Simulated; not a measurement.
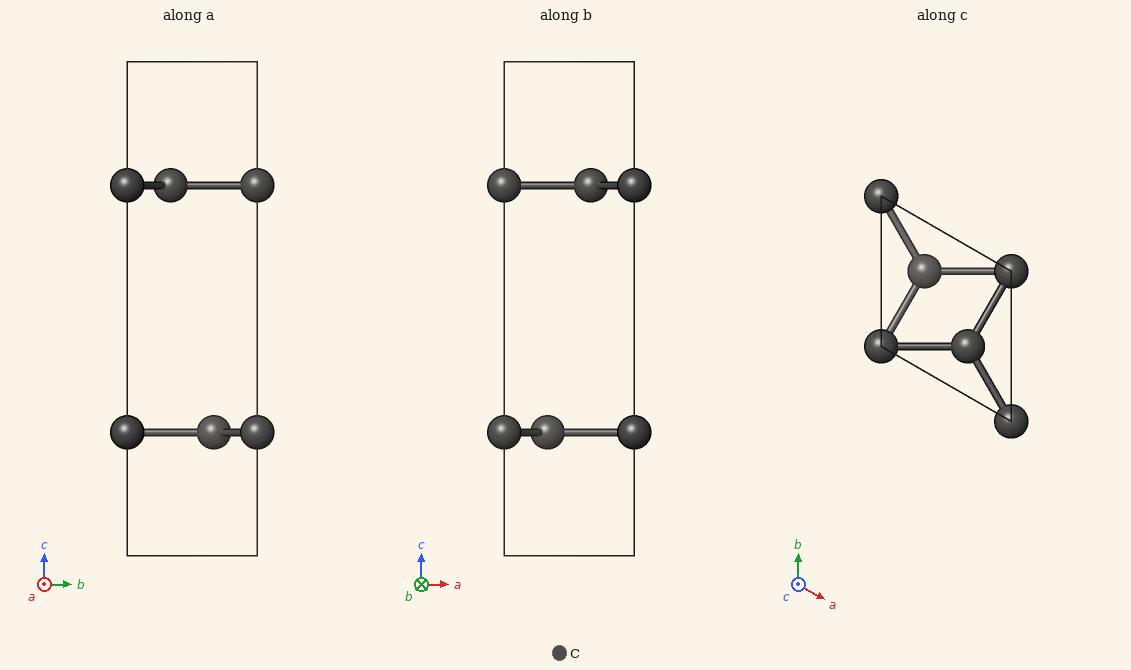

Ball-and-stick representation of a periodic structure, projected along the a axis, along the b axis and along the c axis. The box is the conventional unit cell; atoms on or close to its faces, edges and corners are drawn wherever they repeat.

Size of the cell: a = 2.45 Å, b = 2.45 Å, c = 8.06 Å, α = 90.00°, β = 90.00°, γ = 120.00°.

Contacts drawn as bonds: C–C up to 1.76 Å (cut-off distances).

The composition is C.

What space-group symmetry does the structure have?

P6_3/mmc (No. 194), with C on 2b and C on 2c.

Give the prototype.

Graphite type.

Does the bonding give isolated units, chains, sheets or a framework?

The contacts within bonding distance build C layers parallel to (001).

Origin of the cell: a structure type known for this element. Earlier steps of the study may have refined or changed the cell and positions. It went into a calculation with the program.

Cost: the HSE06 single point behind this (4 atoms in its input) took 94 s (wall time) on 4 threads (processor not recorded). The program was a development build.
